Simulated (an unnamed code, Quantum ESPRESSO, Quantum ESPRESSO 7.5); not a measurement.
**honeycomb SiC, 1 layer: response to a perpendicular field**

How does honeycomb SiC, 1 layer respond to a gate-like field without added charge?

Method: plane-wave DFT, RPBE, GBRV ultrasoft pseudopotentials made under PBE (geometry and cross-check by the unnamed code with PAW datasets; geometry under PBE), in Quantum ESPRESSO 7.5.

### Step 1. Set-up

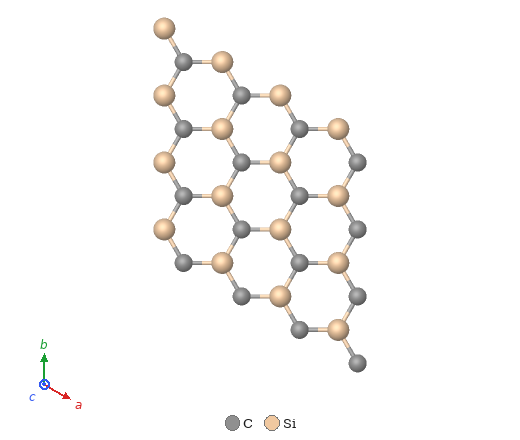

Start, viewed from above; carbon grey, silicon light orange. 4×4×1 cells are drawn.

The cell holds 2 atoms: 1 C and 1 Si. Cell: a = 3.100 Å, b = 3.100 Å, c = 17.000 Å, α = 90.0°, β = 90.0°, γ = 120.0°. It derives from SiC. Vacuum lies along c.

This sheet is a model structure: its symmetry is held, and its stability is not tested here.

### Step 2. Geometry from the unnamed code

A relaxation in the unnamed code fixes the structure of this slab for the runs on it.

File input.yaml:

```yaml
crystal:
  lattice:
    - [3.1, 0.0, 0.0]
    - [-1.55, 2.6846787517, 0.0]
    - [0.0, 0.0, 17.0]
  atoms:
    - { symbol: C, position: [0.6666666667, 0.3333333333, 0.5] }
    - { symbol: Si, position: [0.3333333333, 0.6666666667, 0.5] }
kpoints:
  mp_grid: { grid: [12, 12, 1] }
hamiltonian:
  xc: pbe
scf:
  occupations: { method: fermi_dirac, width: 0.05 }
  convergence: { dr2_threshold: 1.0e-08 }
efield:
  axis: 3
  dipole_correction: true
  ramp_position: 0.97
  ramp_width: 0.04
relax:
  f_tol: 0.01
  cell: { fix: [c, alpha, beta] }
output:
  write_potential: true
  write_density: true
  volumetric_format: npy
```

The run is started by

```console
> dft run input.yaml --threads 2 --pin off --max-ram 4096MiB --backend cpu --events-out ev --progress --plain --runs-dir out
```

Numbers of over 12 decimals in the logs are rounded to 6 here.

Output:

```text
Warning: relax.cell: scf.convergence.dr2_threshold = 1e-8 eV is looser than the 2e-10 eV advised for a relaxation that steers and ends on the stress (1e-10 eV for each atom of the cell: 2). What an SCF threshold leaves in a stress goes as its square root, and in the free energy as the threshold itself, and one threshold admits the most on a small cell: [figures from the program's tests cut] Set scf.convergence.dr2_threshold to 2e-10 eV or tighter. The threshold is an SCF's pass mark: one that does not reach it within its budget of iterations ends unconverged, or closes short of it on a stop that the run arms, and scf.convergence.dr2_threshold's page says what that costs each kind of run
Engine: dft, x86_64-unknown-linux-gnu
Pseudopotentials: kind: paw
Pseudopotential: C, paw, valence charge 4, recommended cutoff 420 eV (normal), C.paw
Pseudopotential: Si, paw, valence charge 4, recommended cutoff 420 eV (normal), Si.paw
Functional definition: PBE
  parameter kappa = 0.804
  parameter beta = 0.066725
  exchange = pbe_x(kappa = kappa, mu = beta*pi^2/3)
  correlation = pbe_c(beta = beta)
Crystal: 2 atoms, lattice volume = 141.483 Å³
Basis set: ecut = 420 eV, 2733 PW (Γ), exchange–correlation on 48×48×240 points (8 copies of the dense FFT grid, shifted against one another)
Bands: 8, of which v1, the nominal top of the filled ones, is band 4 counted from 1 (3 counted from 0)
Symmetry: 6 space group operations
k-points: 19 of 144 (time reversal used)
Non-local potential: C, projectors of the file, l = 0: 2, l = 1: 2, l = 2: 1
Non-local potential: Si, projectors of the file, l = 0: 2, l = 1: 2, l = 2: 2
PAW form: soft (Blöchl's): semilocal exchange-correlation on the pseudo side does not see the compensation charge
PAW one-centre angular grid: C, 110 points (default); XC on 64 Gauss nodes
PAW one-centre angular grid: Si, 110 points (default); XC on 64 Gauss nodes
Initial density: superposition of atomic densities (neutral atoms: chi_scale 0, normalization atom), corrected by the library's trained network
Initial wavefunctions: pseudopotential atomic-orbital guess
Functional: x = pbe(κ = 0.804, μ = 0.219515), c = pbe(β = 0.066725)
SCF iter   1: F=—  HF=-886.151663 eV  |F-HF|=—  |Δ(HF+E_count)|=         —  Δρ=1.28e-3  dr2=2.43e-3  ethr=1.77e-3  p=0.000 e·Å  D=1.71e-4 V/Å  ΔV_dip=-0.00 eV  dr2_dipole=3.07e-8  V_vac-E_F(+/−)=3.93/3.93 eV  ⟨swp⟩=7.4  Hψ=1525  notcnv=0
efield: sawtooth ramp at fractional position 0.9700 (set: `efield.ramp_position`, or a place that a band, a saddle search or an elastic batch's reference lends), width 0.0400; the density the first Hamiltonian is built on has a dipole p = 0.000 e·Å; the dipole correction subtracts the counter field D = 1.71e-4 V/Å, which shifts the + side's vacuum level by -0.00 eV against the − side's; the planar-averaged density in the ramp window peaks in size at 2.0e-5 e/Å³
preconditioner: auto → none  [insulator: Δε(μ)=2.532 eV  Ē_g=11.373 eV  σ=0.050 eV  W_gap=1.00  n_scr=8 (ndim 8)  ℏωp=8.8 eV  f_vac=0.719  D(μ)=0.00/eV (n_scr^D=0)  ε∞_Penn≈1.6]
SCF iter   2: F=—  HF=-886.152497 eV  |F-HF|=—  |Δ(HF+E_count)|=   8.35e-4  Δρ=5.87e-4  dr2=4.74e-4  ethr=3.03e-5  p=0.000 e·Å  D=3.06e-5 V/Å  ΔV_dip=-0.00 eV  dr2_dipole=1.77e-9  V_vac-E_F(+/−)=3.85/3.85 eV  ⟨swp⟩=2.8  Hψ=424  notcnv=0
SCF iter   3: F=—  HF=-886.153029 eV  |F-HF|=—  |Δ(HF+E_count)|=   5.32e-4  Δρ=3.93e-4  dr2=2.61e-4  ethr=5.92e-6  p=0.000 e·Å  D=1.08e-4 V/Å  ΔV_dip=-0.00 eV  dr2_dipole=5.73e-8  V_vac-E_F(+/−)=3.78/3.79 eV  ⟨swp⟩=2.1  Hψ=298  notcnv=0
SCF iter   4: F=—  HF=-886.152988 eV  |F-HF|=—  |Δ(HF+E_count)|=   4.05e-5  Δρ=8.63e-5  dr2=6.84e-6  ethr=3.27e-6  p=-0.000 e·Å  D=-1.95e-5 V/Å  ΔV_dip=0.00 eV  dr2_dipole=3.09e-9  V_vac-E_F(+/−)=3.79/3.79 eV  ⟨swp⟩=2.5  Hψ=227  notcnv=0
SCF iter   5: F=—  HF=-886.153036 eV  |F-HF|=—  |Δ(HF+E_count)|=   4.74e-5  Δρ=2.37e-5  dr2=1.18e-6  ethr=8.55e-8  p=0.000 e·Å  D=9.49e-5 V/Å  ΔV_dip=-0.00 eV  dr2_dipole=5.07e-8  V_vac-E_F(+/−)=3.79/3.79 eV  ⟨swp⟩=2.2  Hψ=270  notcnv=0
SCF iter   6: F=—  HF=-886.153036 eV  |F-HF|=—  |Δ(HF+E_count)|=   5.80e-7  Δρ=9.05e-6  dr2=6.13e-7  ethr=1.47e-8  p=-0.000 e·Å  D=-1.36e-4 V/Å  ΔV_dip=0.00 eV  dr2_dipole=1.08e-7  V_vac-E_F(+/−)=3.79/3.79 eV  ⟨swp⟩=2.6  Hψ=220  notcnv=0
SCF iter   7: F=—  HF=-886.153036 eV  |F-HF|=—  |Δ(HF+E_count)|=   1.79e-7  Δρ=2.77e-6  dr2=1.05e-8  ethr=7.67e-9  p=-0.000 e·Å  D=-1.50e-6 V/Å  ΔV_dip=0.00 eV  dr2_dipole=3.88e-11  V_vac-E_F(+/−)=3.79/3.79 eV  ⟨swp⟩=2.1  Hψ=187  notcnv=0
SCF iter   8: F=-886.153036 eV  HF=-886.153036 eV  |F-HF|=2.26e-10  |Δ(HF+E_count)|=   3.52e-8  Δρ=5.05e-7  dr2=5.47e-10  ethr=1.25e-10  p=0.000 e·Å  D=1.05e-6 V/Å  ΔV_dip=-0.00 eV  dr2_dipole=2.14e-11  V_vac-E_F(+/−)=3.79/3.79 eV  ⟨swp⟩=9.2  Hψ=820  notcnv=0
SCF 1 converged in 8 iterations: F = -886.153036 eV  dr2 = 5.47e-10
  greatest PAW one-centre occupation: 0.651 electrons in one spin orbital (limit 2), on the C atom at site 0 (counted from 0), in its partial waves of l = 0
relax step   1: F+E_penalty+E_count = -886.15303635 eV  Δ(F+E_penalty+E_count) = +0.000e0 eV  max|allowed force component| = 1.555e-5 eV/Å  Δτ_max = 0.0000 Å  P = -0.100 GPa  Ω = 141.483 Å³  fix = [c, alpha, beta]  reactions: c +0.000 GPa  (8 SCF iters, accepted)
Crystal: 2 atoms, lattice volume = 141.332 Å³
Initial density: handed on by an earlier stage of this run
Initial wavefunctions: those handed on with the density
iter 1 solved again at ethr=7.03e-7 eV; its pass at ethr=3.10e-3 eV (dr2=5.62e-5 eV) is discarded
SCF iter   1: F=—  HF=-886.153167 eV  |F-HF|=—  |Δ(HF+E_count)|=         —  Δρ=1.64e-4  dr2=5.70e-5  ethr=7.03e-7  p=0.000 e·Å  D=1.05e-6 V/Å  ΔV_dip=-0.00 eV  dr2_dipole=6.71e-11  V_vac-E_F(+/−)=3.80/3.80 eV  ⟨swp⟩=1.1  Hψ=1269  notcnv=0
efield: sawtooth ramp at fractional position 0.9700 (set: `efield.ramp_position`, or a place that a band, a saddle search or an elastic batch's reference lends), width 0.0400; the density the first Hamiltonian is built on has a dipole p = 0.000 e·Å; the dipole correction subtracts the counter field D = 1.05e-6 V/Å, which shifts the + side's vacuum level by -0.00 eV against the − side's; the planar-averaged density in the ramp window peaks in size at 4.5e-8 e/Å³
preconditioner: auto → none  [insulator: Δε(μ)=2.546 eV  Ē_g=11.367 eV  σ=0.050 eV  W_gap=1.00  n_scr=8 (ndim 8)  ℏωp=8.8 eV  f_vac=0.718  D(μ)=0.00/eV (n_scr^D=0)  ε∞_Penn≈1.6]
[...]
efield: sawtooth ramp at fractional position 0.9700 (set: `efield.ramp_position`, or a place that a band, a saddle search or an elastic batch's reference lends), width 0.0400; the density the first Hamiltonian is built on has a dipole p = -0.000 e·Å; the dipole correction subtracts the counter field D = -4.74e-6 V/Å, which shifts the + side's vacuum level by +0.00 eV against the − side's; the planar-averaged density in the ramp window peaks in size at 4.6e-8 e/Å³
preconditioner: auto → none  [insulator: Δε(μ)=2.549 eV  Ē_g=11.374 eV  σ=0.050 eV  W_gap=1.00  n_scr=8 (ndim 8)  ℏωp=8.8 eV  f_vac=0.718  D(μ)=0.00/eV (n_scr^D=0)  ε∞_Penn≈1.6]
SCF iter   2: F=—  HF=-886.153253 eV  |F-HF|=—  |Δ(HF+E_count)|=   7.45e-6  Δρ=7.61e-5  dr2=8.08e-6  ethr=7.66e-7  p=0.000 e·Å  D=2.02e-5 V/Å  ΔV_dip=-0.00 eV  dr2_dipole=9.14e-10  V_vac-E_F(+/−)=3.78/3.78 eV  ⟨swp⟩=2.0  Hψ=224  notcnv=0
SCF iter   3: F=—  HF=-886.153256 eV  |F-HF|=—  |Δ(HF+E_count)|=   2.67e-6  Δρ=1.78e-5  dr2=2.84e-7  ethr=1.01e-7  p=0.000 e·Å  D=3.08e-6 V/Å  ΔV_dip=-0.00 eV  dr2_dipole=9.86e-11  V_vac-E_F(+/−)=3.79/3.79 eV  ⟨swp⟩=2.2  Hψ=221  notcnv=0
SCF iter   4: F=-886.153256 eV  HF=-886.153256 eV  |F-HF|=3.73e-9  |Δ(HF+E_count)|=   1.04e-7  Δρ=2.97e-6  dr2=9.33e-9  ethr=1.25e-10  p=0.000 e·Å  D=1.97e-5 V/Å  ΔV_dip=-0.00 eV  dr2_dipole=8.75e-10  V_vac-E_F(+/−)=3.79/3.79 eV  ⟨swp⟩=8.0  Hψ=955  notcnv=0
SCF 3 converged in 4 iterations: F = -886.153256 eV  dr2 = 9.33e-9
  greatest PAW one-centre occupation: 0.652 electrons in one spin orbital (limit 2), on the C atom at site 0 (counted from 0), in its partial waves of l = 0
relax step   3: F+E_penalty+E_count = -886.15325551 eV  Δ(F+E_penalty+E_count) = -7.567e-5 eV  max|allowed force component| = 2.040e-4 eV/Å  Δτ_max = 0.0000 Å  P = +0.001 GPa  Ω = 141.175 Å³  energy of the carried Pulay correction = +7.544e-5 eV  fix = [c, alpha, beta]  reactions: c +0.001 GPa  (4 SCF iters, accepted)
Initial wavefunctions: pseudopotential atomic-orbital guess (no wavefunctions were taken with the density)
iter 1 solved again at ethr=2.30e-6 eV; its pass at ethr=3.10e-3 eV (dr2=1.84e-4 eV) is discarded
SCF iter   1: F=—  HF=-886.153150 eV  |F-HF|=—  |Δ(HF+E_count)|=         —  Δρ=5.19e-6  dr2=1.62e-8  ethr=2.30e-6  p=0.000 e·Å  D=1.97e-5 V/Å  ΔV_dip=-0.00 eV  dr2_dipole=8.45e-10  V_vac-E_F(+/−)=3.79/3.79 eV  ⟨swp⟩=3.2  Hψ=1938  notcnv=0
efield: sawtooth ramp at fractional position 0.9700 (set: `efield.ramp_position`, or a place that a band, a saddle search or an elastic batch's reference lends), width 0.0400; the density the first Hamiltonian is built on has a dipole p = 0.000 e·Å; the dipole correction subtracts the counter field D = 1.97e-5 V/Å, which shifts the + side's vacuum level by -0.00 eV against the − side's; the planar-averaged density in the ramp window peaks in size at 4.5e-8 e/Å³
eigensolver tolerance schedule: the retry pair's looser diagonalisation over-reported the residual by 11348.20 of it (diagonalisation noise at an unbounded share of the residual, at the tolerance the schedule requests for it); recorded, not acted on — ethr = c·dr2/N_el stays at c = 1.0e-1
preconditioner: auto → none  [insulator: Δε(μ)=2.544 eV  Ē_g=11.367 eV  σ=0.050 eV  W_gap=1.00  n_scr=8 (ndim 8)  ℏωp=8.8 eV  f_vac=0.718  D(μ)=0.00/eV (n_scr^D=0)  ε∞_Penn≈1.6]
SCF iter   2: F=—  HF=-886.153179 eV  |F-HF|=—  |Δ(HF+E_count)|=   2.92e-5  Δρ=2.91e-6  dr2=1.21e-8  ethr=2.03e-10  p=-0.000 e·Å  D=-3.60e-6 V/Å  ΔV_dip=0.00 eV  dr2_dipole=7.12e-10  V_vac-E_F(+/−)=3.79/3.79 eV  ⟨swp⟩=3.9  Hψ=322  notcnv=0
SCF iter   3: F=-886.153179 eV  HF=-886.153179 eV  |F-HF|=1.19e-9  |Δ(HF+E_count)|=   1.36e-9  Δρ=1.83e-6  dr2=1.70e-9  ethr=1.25e-10  p=0.000 e·Å  D=9.82e-6 V/Å  ΔV_dip=-0.00 eV  dr2_dipole=3.42e-11  V_vac-E_F(+/−)=3.79/3.79 eV  ⟨swp⟩=11.2  Hψ=1141  notcnv=0
SCF 4 converged in 3 iterations: F = -886.153179 eV  dr2 = 1.70e-9
relax step   4: F+E_penalty+E_count = -886.15317872 eV  Δ(F+E_penalty+E_count) = +7.679e-5 eV  max|allowed force component| = 1.484e-4 eV/Å  Δτ_max = 0.0000 Å  P = -0.000 GPa  Ω = 141.175 Å³  fix = [c, alpha, beta]  reactions: c +0.000 GPa  stress off target by 7.84e-4 GPa on what of the cell is left free  SCF on the basis re-selected at this cell (its energy is not comparable with the rows above)  (3 SCF iters)
basis re-selected at this cell: Δ(F+E_penalty+E_count) = +7.679e-5 eV, ΔP = -0.001 GPa vs the last step (what re-selecting the basis moved, of the pressure what is left beyond the Pulay correction that the steps carried, after the strain that the cell walked since its last selection, with what the two solves' SCF thresholds leave and, on support functions, any second-order correction that the steps lacked; it is no m [...]
WARN: The output density's exchange-correlation potential varies sharply where the density is thin. Do not read a vacuum level from v_tot or v_xc, or from such a field of the output density. On a cell that repeats whose density bears no net charge and no dipole along the vacuum's axis use v_es (v_loc + v_h of the components); under efield.dipole_correction with no amplitude use v_es + v_field, which holds any externa [...]
SCF converged after 3 iterations
Free energy (F): -886.153179 eV
Harris-Foulkes:  -886.153179 eV  (|F-HF|=1.19e-9)
Internal energy: -886.153179 eV  (E = F + TS)
E sigma→0 (E₀):  -886.153179 eV
Fermi energy:    -1.643468 eV
Dipole field:    D = 0.000000 V/Å  (p = 0.000000 e·Å, saw-weighted, corrected)
Work function:   Φ+ = 3.7855 eV   Φ− = 3.7855 eV
Levels:          The Fermi level and band energies are counted from a zero that moves with the ramp; work functions are not
--- Per-component energies (eV) ---
  E_band       = -67.965069
  E_kinetic    = 131.423972
  E_local      = -1692.238505  (includes V_loc(G=0)·N_el)
  E_nonlocal   = 52.682123
  E_hartree    = 777.841650
  E_xc         = -103.405758
  E_vxc        = -106.392953  (∫ρ·V_xc dr)
  E_paw        = -612.031904  (= ΣΔE_a)
  E_vpaw       = -9.123000  (= ΣTr[D̂ρ^β])
  E_aug_tail   = 0.000014  (compensation charges beyond the density's cutoff)
  E_efield     = 0.000000  (sawtooth field / dipole correction)
  E_vefield    = -0.000001  (∫n·V_field dr)
  E_ewald      = 559.575228
  E_smearing   = -0.000000  (= −TS)
  E_closure    = -0.000000  (closes the sum)
  Σ components = -886.153179   (vs F -886.153179, Δ=0.00e0)
--- Forces (eV/Å), atoms counted from 1 ---
  atom   1  C      0.00000000    -0.00000000     0.00015862
  atom   2  Si     0.00000000     0.00000000    -0.00013813
  max |Σ_I F_I| component: 2.05e-5 eV/Å
--- Stress (GPa, compression-positive) ---
       -0.000784       0.000000      -0.000000
       -0.000000      -0.000784      -0.000000
        0.000000      -0.000000       0.000438
  P = ⅓ Tr σ = -0.0004 GPa (-0.004 kbar)
--- Band table (eV; the first three rows and the last of 19) ---
  k-point 0: bands = ["-16.5737", "-6.6487", "-4.2217", "-4.2217", "0.1737", "1.8656", "2.2112", "3.2669"]
  k-point 1: bands = ["-16.4596", "-6.5291", "-4.7233", "-4.3574", "0.3638", "1.9941", "2.3667", "3.4320"]
  k-point 2: bands = ["-16.1210", "-6.1742", "-5.9255", "-4.6935", "0.8031", "2.3504", "2.7500", "3.3662"]
  k-point 18: bands = ["-13.0346", "-10.1559", "-8.5407", "-2.8883", "-0.3298", "4.0256", "4.3338", "5.9156"]
--- Relaxed structure (3 steps of the walk, 3 accepted, 1 SCFs on fresh bases) ---
  F+E_penalty+E_count = -886.15317872 eV   max|allowed force component| = 1.484e-4 eV/Å   (the final SCF, on the basis selected at the relaxed cell)
  cell:  # Å, volume = 141.1747 Å³
    - [3.096626, 0, 0]
    - [-1.548313, 2.681757, 0]
    - [0, 0, 17.0]
  atoms:
    - { symbol: C, position: [0.666667, 0.333333, 0.499999] }
    - { symbol: Si, position: [0.333333, 0.666667, 0.500001] }
```

Run time: 4 s. Hardware: 2 threads of AMD EPYC 7R13 (Zen 3), shared host; peak memory 0.44 GiB.

Relaxation path:

| step | energy less that of the first step (eV) | largest force component (eV/Å) | pressure (GPa) | volume (Å³) |
| --- | --- | --- | --- | --- |
| 1 | 0.0000 | 0.0000 | -0.10 | 141.48 |
| 2 | -0.0001 | 0.0000 | -0.05 | 141.33 |
| 3 | -0.0002 | 0.0002 | 0.00 | 141.17 |
| 4* | -0.0001 | 0.0001 | 0.00 | 141.17 |

Relaxation steps marked * repeat the geometry before them on a plane-wave basis chosen anew for their cell, so energy and pressure can jump there.

Forces are held to the 6 operations that the run works with; a distortion that breaks them can't arise in this run.

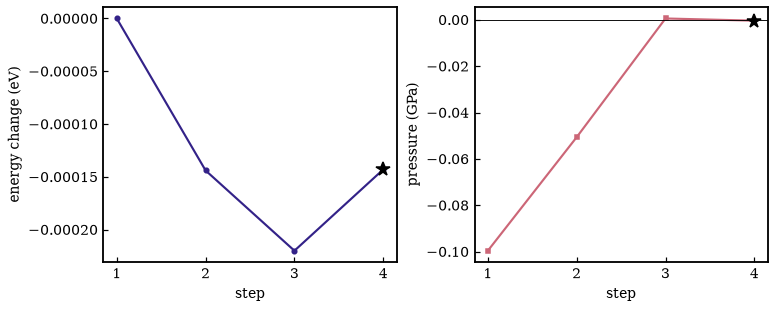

Energy and pressure along the relaxation. Stars mark steps on a basis chosen anew.

| cell as run | before | after | change |
| --- | --- | --- | --- |
| a (Å) | 3.100 | 3.097 | -0.1 % |
| b (Å) | 3.100 | 3.097 | -0.1 % |

The relaxed structure:

```xyz
2
Lattice="3.0966 0.0000 0.0000 -1.5483 2.6818 0.0000 0.0000 0.0000 17.0000" Properties=species:S:1:pos:R:3
C     1.5483    0.8939    8.5000
Si    0.0000    1.7878    8.5000
```

This step gave:

- free energy: -886.1532 eV
- Fermi energy: -1.643 eV
- gap by band count: 2.544 eV
- symmetry operations: 6
- dipole along the normal: 3.57e-7 e·Å
- vacuum level at the upper face over a Fermi level inside the gap: 3.785 eV
- vacuum level at the lower face over a Fermi level inside the gap: 3.785 eV

[end of part 1 of 5]

[Logs are printed without paths, hosts, clocks, repeated set-up lines and the standing remarks that a program may print on its own settings, such as how far it seeks lower states.]

[Hosts, paths, dates, database ids (printed as entryN), source tags and the programs' standing remarks are cut or masked in the printed files.]

[Maps of the electrostatic potential energy from the unnamed code leave out the sawtooth potential of an applied field or a dipole correction, so their vacuum need not be flat; planar profiles and work functions include it.]
